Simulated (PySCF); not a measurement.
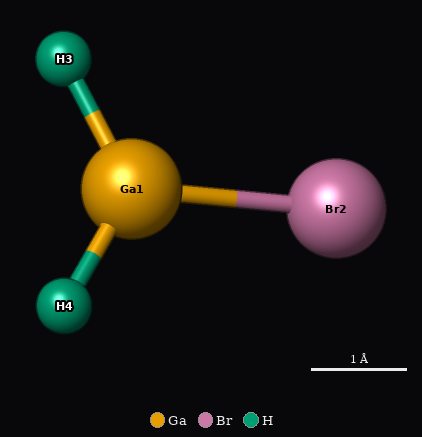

**Figure 1.** The structure as given in the input (ball-and-stick view, seen at a tilt; atoms are numbered from 1 in the order of the input). Sticks mark near contacts.

Spin–spin coupling calculation, with input and output: GaH$_{2}$Br

The run: spin–spin coupling calculation of GaH$_{2}$Br. Method and program: WP04/aug-cc-pVDZ indirect spin-spin coupling, non-relativistic, gas phase (PySCF 2.14.0).

The geometry comes from this level: GFN2-xTB. It belongs to a series of runs on one base structure; here: WP04/aug-cc-pVDZ; guess sap.

**Input file**
```
{"job": {"kind": "j", "xc": "WP04", "basis": "aug-cc-pVDZ", "scf": {"guess": "sap"}}, "charge": 0, "multiplicity": 1}
Ga    -0.181889     0.041164     0.075113
Br     1.991050    -0.428470    -0.356182
H     -0.524481     1.323777     0.885851
H     -1.274446    -0.931698    -0.451304
```

The first line tells a small driver script what to run in PySCF; the rest is the geometry in Å.

Command:
```bash
OMP_NUM_THREADS=1 python <driver script> task.json out
```

**Output**
```
final grid: 37112 points
cycle   1  E = -4523.4064993858  dE = -7.811e-02  |g| = 7.922e-01  |ddm| = 4.459e+00
cycle   2  E = -4522.9474374783  dE =  4.591e-01  |g| = 1.321e+00  |ddm| = 5.640e+00
cycle   3  E = -4523.5984106407  dE = -6.510e-01  |g| = 1.670e-01  |ddm| = 4.215e+00
cycle   4  E = -4523.6070537272  dE = -8.643e-03  |g| = 4.311e-02  |ddm| = 7.384e-01
cycle   5  E = -4523.6074585155  dE = -4.048e-04  |g| = 1.023e-02  |ddm| = 1.249e-01
cycle   6  E = -4523.6075002071  dE = -4.169e-05  |g| = 2.123e-03  |ddm| = 3.548e-02
cycle   7  E = -4523.6075017044  dE = -1.497e-06  |g| = 2.648e-04  |ddm| = 7.484e-03
cycle   8  E = -4523.6075017321  dE = -2.766e-08  |g| = 3.475e-05  |ddm| = 1.357e-03
cycle   9  E = -4523.6075017327  dE = -5.875e-10  |g| = 3.336e-06  |ddm| = 1.921e-04
converged SCF energy = -4523.6075017327

Indirect spin-spin couplings (Hz)
  i      j    bonds     total        FC       PSO       DSO        SD
  2 H    3 H    2     65.526    70.720     0.618    -5.869     0.056
```

**Results in brief**

- outcome: converged
- total energy: −4523.607502 hartree
- HOMO: −9.13 eV
- LUMO: −3.51 eV
- dipole moment: 1.54 D
- hardware: 1 CPU thread, shared host
- wall time: 3.5 s
- peak memory: 0.39 GiB

**Remarks**

Settings chosen away from the usual ones: WP04/aug-cc-pVDZ; guess sap. Spin–orbit coupling is left out, which matters for the heavy atoms.

Hardware: one thread of Intel Xeon Platinum 8488C. The machine was shared with other jobs.
